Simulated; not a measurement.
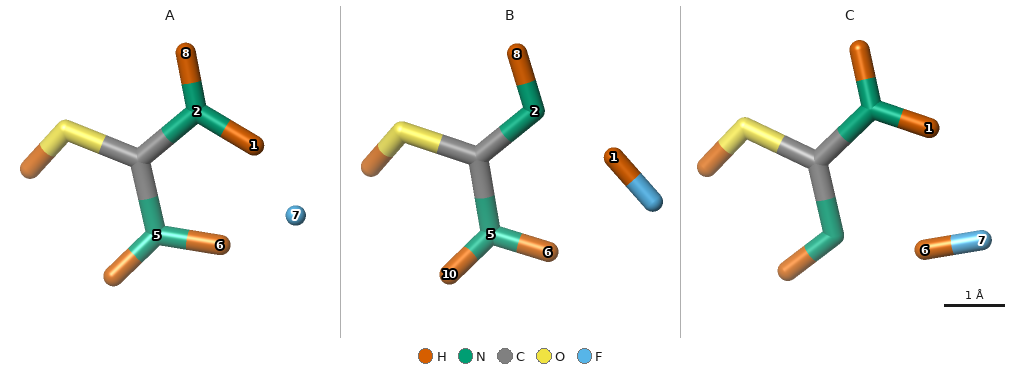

Three geometries of CH5FN2O: a saddle point and the two minima that it joins, in shuffled order. Style: stick. Shown at a tilt. Sticks join atoms that are closer than about 1.2 times the sum of their covalent radii (a little more with hydrogen).

Stationary points at PBE0-D4/def2-TZVP, single-point energies with CCSD(T)/CBS, wB97M-V, r2SCAN0-D4, PBE-D4, BLYP-D4, RPA@PBE (def2-TZVPP where no basis is named). The energies are electronic, without zero-point or thermal terms, and both ends are the minima reached downhill from the saddle, with any fragments still in contact. CCSD(T)/CBS stands for a frozen-core estimate: MP2 correlation extrapolated from def2-TZVPP and def2-QZVPP, CCSD(T) minus MP2 from the smaller set.

Q: Which frame is the transition state, what reaction does it lead through, and what barrier is to be expected?

A: Frame A is the saddle point. From C over the saddle to B, bonds form: F–H (2.09 → 1.37 → 0.99 Å), H–N (1.55 → 1.10 → 1.02 Å). Bonds break: H–N (1.01 → 1.12 → 1.54 Å), F–H (0.98 → 1.41 → 2.05 Å). The saddle has one imaginary mode, 526i cm⁻¹. With CCSD(T)/CBS the barrier is 40.1 kJ/mol from C and 35.4 kJ/mol from B, and B lies 4.6 kJ/mol above C.

```
      level  barrier from C (kJ/mol)  barrier from B (kJ/mol)  B less C (kJ/mol)
CCSD(T)/CBS                     40.1                     35.4                4.6
    wB97M-V                     38.5                     33.1                5.4
 r2SCAN0-D4                     34.9                     28.6                6.4
     PBE-D4                     23.8                     19.4                4.4
    BLYP-D4                     29.4                     24.9                4.5
    RPA@PBE                     44.1                     41.2                2.9
```

Against CCSD(T)/CBS, wB97M-V comes closest on the barrier from C (−1.6 kJ/mol) and PBE-D4 misses most (−16.3 kJ/mol).

Run times: 18 of the runs behind this (inputs of 10 atoms) took 1.2 to 71 s of wall time each (median 2.8 s), on 4 threads (processor not recorded). Of these: PBE-D4/def2-TZVPP (3 runs), 1.2 to 1.3 s each; BLYP-D4/def2-TZVPP (3 runs), 1.2 to 1.3 s each; r2SCAN0-D4/def2-TZVPP (3 runs), 2.5 to 2.6 s each; wB97M-V/def2-TZVPP (3 runs), 4.5 to 4.6 s each; PBE0-D4/def2-TZVP vibrational analysis (3 runs), 70 to 71 s each. The times give a sense of scale, and aren't a controlled comparison. The program was a development build.
